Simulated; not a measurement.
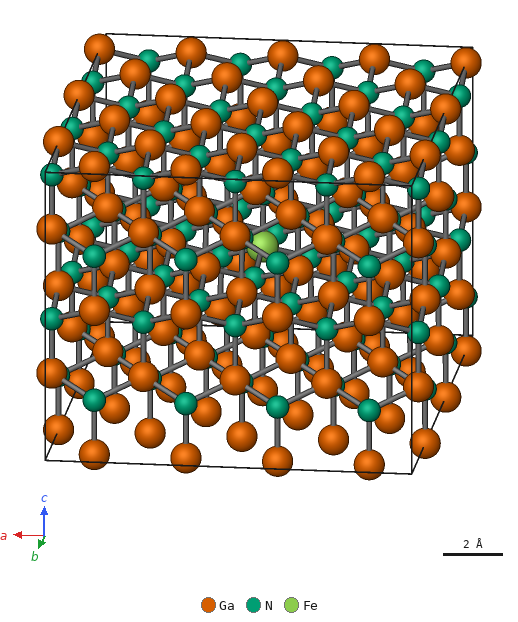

**Figure 1.** The structure as given in the input (ball-and-stick view of the cell of the calculation, seen at an oblique angle). Near neighbours in the crystal (not all of them lie inside the picture): Ga has 4 N at 1.93 to 2.00 Å; N has 4 Ga at 1.93 to 1.96 Å; N has 1 Fe at 1.89 to 1.91 Å and 3 Ga at 1.96 to 2.00 Å; Fe has 4 N at 1.89 to 1.91 Å.

# Ga95FeN96 (charge +1): single-point calculation (part 1 of 3)

The run: single-point calculation of Ga95FeN96 (defect cell, 192 atoms in the cell, total charge +1). Method and program: DFT, r2SCAN, PAW, plane waves.

### Input
```yaml
crystal:
  lattice:
    - [12.730984, 0.000000, 0.000000]
    - [0.000000, 16.538033, 0.000000]
    - [0.000000, 0.000000, 10.371236]
  atoms:
    - { symbol: Ga, position: [0.124766, 0.055478, 0.249767] }
    - { symbol: Ga, position: [0.124606, 0.055527, 0.749928] }
    - { symbol: Ga, position: [0.999625, 0.222167, 0.249653] }
    - { symbol: Ga, position: [0.999381, 0.222189, 0.749929] }
    - { symbol: Ga, position: [0.374733, 0.055422, 0.249784] }
    - { symbol: Ga, position: [0.374654, 0.055537, 0.749982] }
    - { symbol: Ga, position: [0.249421, 0.221944, 0.249761] }
    - { symbol: Ga, position: [0.248962, 0.221858, 0.750433] }
    - { symbol: Ga, position: [0.124914, 0.388652, 0.250074] }
    - { symbol: Ga, position: [0.123944, 0.388701, 0.750583] }
    - { symbol: Ga, position: [0.000455, 0.555666, 0.250010] }
    - { symbol: Ga, position: [0.000134, 0.555762, 0.750340] }
    - { symbol: Ga, position: [0.624900, 0.055558, 0.249578] }
    - { symbol: Ga, position: [0.624766, 0.055687, 0.749843] }
    - { symbol: Ga, position: [0.499609, 0.221802, 0.249074] }
    - { symbol: Ga, position: [0.499281, 0.222031, 0.750080] }
    - { symbol: Ga, position: [0.375713, 0.388346, 0.249468] }
    - { symbol: Ga, position: [0.372859, 0.388370, 0.750328] }
    - { symbol: Ga, position: [0.250368, 0.555491, 0.250508] }
    - { symbol: Ga, position: [0.249812, 0.555743, 0.751379] }
    - { symbol: Ga, position: [0.125337, 0.722337, 0.250219] }
    - { symbol: Ga, position: [0.125133, 0.722470, 0.750370] }
    - { symbol: Ga, position: [0.000089, 0.889075, 0.249888] }
    - { symbol: Ga, position: [0.999967, 0.889149, 0.749971] }
    - { symbol: Ga, position: [0.874806, 0.055744, 0.249616] }
    - { symbol: Ga, position: [0.874675, 0.055850, 0.749733] }
    - { symbol: Ga, position: [0.749720, 0.222415, 0.248974] }
    - { symbol: Ga, position: [0.749506, 0.222550, 0.749429] }
    - { symbol: Ga, position: [0.624917, 0.389042, 0.245707] }
    - { symbol: Ga, position: [0.624635, 0.389290, 0.748415] }
    - { symbol: Ga, position: [0.501335, 0.555044, 0.249151] }
    - { symbol: Ga, position: [0.500082, 0.557299, 0.750876] }
    - { symbol: Ga, position: [0.375623, 0.722325, 0.250326] }
    - { symbol: Ga, position: [0.375142, 0.722915, 0.750879] }
    - { symbol: Ga, position: [0.250132, 0.888874, 0.249987] }
    - { symbol: Ga, position: [0.249968, 0.889080, 0.750113] }
    - { symbol: Ga, position: [0.874954, 0.388909, 0.249188] }
    - { symbol: Ga, position: [0.874513, 0.388975, 0.749649] }
    - { symbol: Ga, position: [0.750841, 0.556010, 0.249366] }
    - { symbol: Ga, position: [0.750433, 0.556153, 0.750408] }
    - { symbol: Ga, position: [0.625427, 0.722707, 0.250011] }
    - { symbol: Ga, position: [0.625397, 0.723110, 0.750758] }
    - { symbol: Ga, position: [0.500102, 0.889096, 0.249997] }
    - { symbol: Ga, position: [0.500034, 0.889265, 0.750181] }
    - { symbol: Ga, position: [0.875467, 0.722558, 0.249998] }
    - { symbol: Ga, position: [0.875320, 0.722618, 0.750193] }
    - { symbol: Ga, position: [0.750163, 0.889148, 0.249834] }
    - { symbol: Ga, position: [0.750113, 0.889286, 0.750017] }
    - { symbol: Ga, position: [0.999658, 0.111191, 0.499855] }
    - { symbol: Ga, position: [0.999743, 0.111150, 0.999786] }
    - { symbol: Ga, position: [0.249500, 0.110609, 0.500025] }
    - { symbol: Ga, position: [0.249687, 0.110935, 0.999964] }
    - { symbol: Ga, position: [0.124365, 0.277518, 0.500303] }
    - { symbol: Ga, position: [0.124504, 0.277704, 0.000124] }
    - { symbol: Ga, position: [0.999830, 0.444702, 0.500142] }
    - { symbol: Ga, position: [0.999770, 0.444621, 0.000088] }
    - { symbol: Ga, position: [0.499638, 0.110491, 0.499867] }
    - { symbol: Ga, position: [0.499739, 0.110874, 0.999701] }
    - { symbol: Ga, position: [0.374138, 0.275768, 0.501088] }
    - { symbol: Ga, position: [0.374501, 0.277508, 0.999819] }
    - { symbol: Ga, position: [0.249803, 0.444533, 0.501802] }
    - { symbol: Ga, position: [0.249695, 0.444409, 0.000693] }
    - { symbol: Ga, position: [0.125510, 0.611158, 0.500562] }
    - { symbol: Ga, position: [0.125085, 0.611362, 0.000452] }
    - { symbol: Ga, position: [0.000472, 0.778073, 0.500123] }
    - { symbol: Ga, position: [0.000223, 0.778066, 0.000056] }
    - { symbol: Ga, position: [0.749253, 0.111530, 0.499694] }
    - { symbol: Ga, position: [0.749714, 0.111255, 0.999574] }
    - { symbol: Ga, position: [0.622613, 0.277569, 0.499598] }
    - { symbol: Ga, position: [0.624417, 0.277784, 0.998627] }
    - { symbol: Ga, position: [0.499291, 0.444756, 0.998681] }
    - { symbol: Ga, position: [0.374956, 0.610629, 0.502212] }
    - { symbol: Ga, position: [0.375173, 0.611359, 0.000902] }
    - { symbol: Ga, position: [0.250435, 0.777476, 0.500420] }
    - { symbol: Ga, position: [0.250081, 0.777952, 0.000380] }
    - { symbol: Ga, position: [0.125061, 0.944298, 0.499974] }
    - { symbol: Ga, position: [0.124964, 0.944507, 0.999943] }
    - { symbol: Ga, position: [0.874350, 0.278030, 0.499849] }
    - { symbol: Ga, position: [0.874642, 0.277886, 0.999492] }
    - { symbol: Ga, position: [0.749910, 0.446086, 0.499658] }
    - { symbol: Ga, position: [0.749923, 0.444860, 0.998827] }
    - { symbol: Ga, position: [0.627943, 0.612501, 0.501589] }
    - { symbol: Ga, position: [0.625466, 0.611589, 0.000140] }
    - { symbol: Ga, position: [0.500561, 0.778044, 0.500636] }
    - { symbol: Ga, position: [0.500200, 0.778119, 0.000390] }
    - { symbol: Ga, position: [0.375003, 0.944316, 0.500094] }
    - { symbol: Ga, position: [0.374937, 0.944475, 0.999995] }
    - { symbol: Ga, position: [0.876307, 0.611708, 0.500185] }
    - { symbol: Ga, position: [0.875502, 0.611524, 0.999996] }
    - { symbol: Ga, position: [0.750807, 0.778345, 0.500174] }
    - { symbol: Ga, position: [0.750402, 0.778157, 0.000137] }
    - { symbol: Ga, position: [0.625076, 0.944526, 0.499959] }
    - { symbol: Ga, position: [0.625042, 0.944568, 0.999897] }
    - { symbol: Ga, position: [0.874974, 0.944862, 0.499874] }
    - { symbol: Ga, position: [0.875010, 0.944691, 0.999830] }
    - { symbol: N, position: [0.999855, 0.111226, 0.188103] }
    - { symbol: N, position: [0.999700, 0.111313, 0.688047] }
    - { symbol: N, position: [0.249841, 0.111098, 0.188221] }
    - { symbol: N, position: [0.249692, 0.111138, 0.688198] }
    - { symbol: N, position: [0.124727, 0.277813, 0.188391] }
    - { symbol: N, position: [0.124454, 0.277883, 0.688443] }
    - { symbol: N, position: [0.000112, 0.444474, 0.188557] }
    - { symbol: N, position: [0.999420, 0.444599, 0.688193] }
    - { symbol: N, position: [0.499798, 0.111053, 0.187954] }
    - { symbol: N, position: [0.499690, 0.111319, 0.688018] }
    - { symbol: N, position: [0.374751, 0.277720, 0.188429] }
    - { symbol: N, position: [0.374232, 0.277720, 0.688548] }
    - { symbol: N, position: [0.250657, 0.444143, 0.189782] }
    - { symbol: N, position: [0.249140, 0.444569, 0.688977] }
    - { symbol: N, position: [0.125712, 0.610979, 0.188818] }
    - { symbol: N, position: [0.125339, 0.611102, 0.688730] }
    - { symbol: N, position: [0.000476, 0.777826, 0.188404] }
    - { symbol: N, position: [0.000292, 0.777911, 0.688321] }
    - { symbol: N, position: [0.749728, 0.111454, 0.188008] }
    - { symbol: N, position: [0.749470, 0.111675, 0.687789] }
    - { symbol: N, position: [0.624459, 0.277972, 0.187371] }
    - { symbol: N, position: [0.623787, 0.278636, 0.687145] }
    - { symbol: N, position: [0.499753, 0.444473, 0.187079] }
    - { symbol: N, position: [0.496466, 0.446157, 0.683783] }
    - { symbol: N, position: [0.376102, 0.610678, 0.190099] }
    - { symbol: N, position: [0.374905, 0.611371, 0.689217] }
    - { symbol: N, position: [0.250570, 0.777515, 0.188778] }
    - { symbol: N, position: [0.250260, 0.777772, 0.688508] }
    - { symbol: N, position: [0.125192, 0.944393, 0.188263] }
    - { symbol: N, position: [0.125041, 0.944491, 0.688170] }
    - { symbol: N, position: [0.874666, 0.277982, 0.187875] }
    - { symbol: N, position: [0.874355, 0.278109, 0.687887] }
    - { symbol: N, position: [0.749942, 0.444757, 0.187561] }
    - { symbol: N, position: [0.748936, 0.444923, 0.687286] }
    - { symbol: N, position: [0.625392, 0.611199, 0.188878] }
    - { symbol: N, position: [0.625288, 0.611606, 0.688925] }
    - { symbol: N, position: [0.500313, 0.777818, 0.188670] }
    - { symbol: N, position: [0.500175, 0.777930, 0.688740] }
    - { symbol: N, position: [0.375056, 0.944410, 0.188282] }
    - { symbol: N, position: [0.374988, 0.944527, 0.688278] }
    - { symbol: N, position: [0.875607, 0.611285, 0.188290] }
    - { symbol: N, position: [0.875243, 0.611291, 0.688339] }
    - { symbol: N, position: [0.750366, 0.777887, 0.188429] }
    - { symbol: N, position: [0.750300, 0.778032, 0.688350] }
    - { symbol: N, position: [0.625069, 0.944532, 0.188194] }
    - { symbol: N, position: [0.624998, 0.944663, 0.688161] }
    - { symbol: N, position: [0.875091, 0.944647, 0.188178] }
    - { symbol: N, position: [0.874975, 0.944780, 0.688076] }
    - { symbol: N, position: [0.124578, 0.055489, 0.438109] }
    - { symbol: N, position: [0.124710, 0.055638, 0.938169] }
    - { symbol: N, position: [0.999194, 0.222573, 0.438076] }
    - { symbol: N, position: [0.999541, 0.222411, 0.938120] }
    - { symbol: N, position: [0.374642, 0.055464, 0.438130] }
    - { symbol: N, position: [0.374733, 0.055610, 0.938168] }
    - { symbol: N, position: [0.249211, 0.222029, 0.438189] }
    - { symbol: N, position: [0.249561, 0.222260, 0.938502] }
    - { symbol: N, position: [0.125574, 0.388833, 0.438589] }
    - { symbol: N, position: [0.124817, 0.389001, 0.938800] }
    - { symbol: N, position: [0.000753, 0.555523, 0.438375] }
    - { symbol: N, position: [0.000251, 0.555640, 0.938510] }
    - { symbol: N, position: [0.624732, 0.055751, 0.437925] }
    - { symbol: N, position: [0.624803, 0.055724, 0.938022] }
    - { symbol: N, position: [0.499147, 0.222024, 0.437552] }
    - { symbol: N, position: [0.499521, 0.222286, 0.938038] }
    - { symbol: N, position: [0.378613, 0.388098, 0.440876] }
    - { symbol: N, position: [0.374624, 0.388872, 0.938083] }
    - { symbol: N, position: [0.251316, 0.554960, 0.438932] }
    - { symbol: N, position: [0.250352, 0.555529, 0.939540] }
    - { symbol: N, position: [0.125578, 0.721983, 0.438577] }
    - { symbol: N, position: [0.125218, 0.722254, 0.938608] }
    - { symbol: N, position: [0.999957, 0.889084, 0.438203] }
    - { symbol: N, position: [0.999945, 0.889055, 0.938222] }
    - { symbol: N, position: [0.874329, 0.056255, 0.438000] }
    - { symbol: N, position: [0.874645, 0.055853, 0.937992] }
    - { symbol: N, position: [0.748366, 0.223726, 0.437655] }
    - { symbol: N, position: [0.749417, 0.222616, 0.937589] }
    - { symbol: N, position: [0.620350, 0.391717, 0.435456] }
    - { symbol: N, position: [0.624135, 0.389428, 0.936428] }
    - { symbol: N, position: [0.503963, 0.552872, 0.441417] }
    - { symbol: N, position: [0.500214, 0.555878, 0.938476] }
    - { symbol: N, position: [0.376338, 0.721026, 0.438849] }
    - { symbol: N, position: [0.375210, 0.722179, 0.939097] }
    - { symbol: N, position: [0.250308, 0.888418, 0.438354] }
    - { symbol: N, position: [0.249998, 0.888873, 0.938374] }
    - { symbol: N, position: [0.873718, 0.389261, 0.437864] }
    - { symbol: N, position: [0.874622, 0.389150, 0.937831] }
    - { symbol: N, position: [0.750894, 0.556217, 0.437823] }
    - { symbol: N, position: [0.750195, 0.555889, 0.938363] }
    - { symbol: N, position: [0.625448, 0.722501, 0.438421] }
    - { symbol: N, position: [0.625205, 0.722450, 0.938820] }
    - { symbol: N, position: [0.500052, 0.888827, 0.438353] }
    - { symbol: N, position: [0.500006, 0.889003, 0.938373] }
    - { symbol: N, position: [0.875489, 0.722436, 0.438321] }
    - { symbol: N, position: [0.875215, 0.722413, 0.938365] }
    - { symbol: N, position: [0.750072, 0.889164, 0.438139] }
    - { symbol: N, position: [0.750020, 0.889086, 0.938234] }
    - { symbol: Fe, position: [0.499875, 0.444718, 0.499730], spin: 4 }
  symmetry: { detect: false }
kpoints:
  mp_grid: { grid: [1, 1, 1], shift: [0.25, 0.25, 0.25] }
hamiltonian:
  xc: r2scan
total_charge: 1
magnetization:
  spin_polarized: true
scf:
  occupations: { method: fermi_dirac, width: 0.01 }
output:
  forces: true
  eigenvalues: true
  populations: true
  charged_corrections: { epsilon: 9.5 }
  eigenstates: { kpoints: [[0.25, 0.25, 0.25]], e_range: [-6.0, 6.0], localisation: true }
```

Launch command:
```bash
dft run in.yaml --threads 32 --pin off --max-ram 171000MiB --runs-dir r --events-out ev --progress --plain --backend cuda --devices 0,
```

### Output
```
Pseudopotentials: kind: paw
Functional definition: r2SCAN
  parameter k0 = 0.174
  parameter k1 = 0.065
  parameter a1 = 4.9479
  exchange = r2scan_x(k0 = k0, k1 = k1, a1 = a1)
  correlation = r2scan_c
Crystal: 192 atoms, lattice volume = 2183.616 Å³
Basis set: ecut = 500 eV, 55435 PW (Γ), exchange–correlation on 384×500×320 points (64 copies of the dense FFT grid, shifted against one another)
Bands: 1059, of which v1, the nominal top of the filled ones, is band 865 counted from 1 (864 counted from 0)
Symmetry: 1 space group operations
k-points: 1
Non-local potential: Ga, projectors of the file, l = 0: 2, l = 1: 2, l = 2: 3, l = 3: 1
Non-local potential: N, projectors of the file, l = 0: 2, l = 1: 2, l = 2: 1
Non-local potential: Fe, projectors of the file, l = 0: 3, l = 1: 2, l = 2: 3, l = 3: 1
PAW form: soft (Blöchl's): semilocal exchange-correlation on the pseudo side does not see the compensation charge
PAW frozen core: Ga, regenerated for the run's functional (the file was generated under x = pbe(κ = 0.804, μ = 0.2195149727645171), c = pbe(β = 0.06672455060314922))
PAW frozen core: N, regenerated for the run's functional (the file was generated under x = pbe(κ = 0.804, μ = 0.2195149727645171), c = pbe(β = 0.06672455060314922))
PAW frozen core: Fe, regenerated for the run's functional (the file was generated under x = pbe(κ = 0.804, μ = 0.2195149727645171), c = pbe(β = 0.06672455060314922))
PAW one-centre angular grid: Ga, 590 points (default); XC on 160 Gauss nodes
PAW one-centre angular grid: N, 302 points (default); XC on 160 Gauss nodes
PAW one-centre angular grid: Fe, 590 points (default); XC on 160 Gauss nodes
Initial density: superposition of atomic densities (chi_scale 0.1, normalization cell, long waves kept (reshape's long-wave potential 0.01 eV rms))
Starting moments: Σ|m| = 4 μB on 1 of 192 sites
Initial wavefunctions: pseudopotential atomic-orbital guess
Functional: x = r2scan, c = r2scan; τ floored in thin density (d = 2e-4 eV/Å³)
```

Timing: the r2SCAN single point behind this (192 atoms in its input) took 32 s of wall time on one NVIDIA GB300 GPU, with 32 threads of Arm Neoverse V2. The host was shared, and the program was a development build.
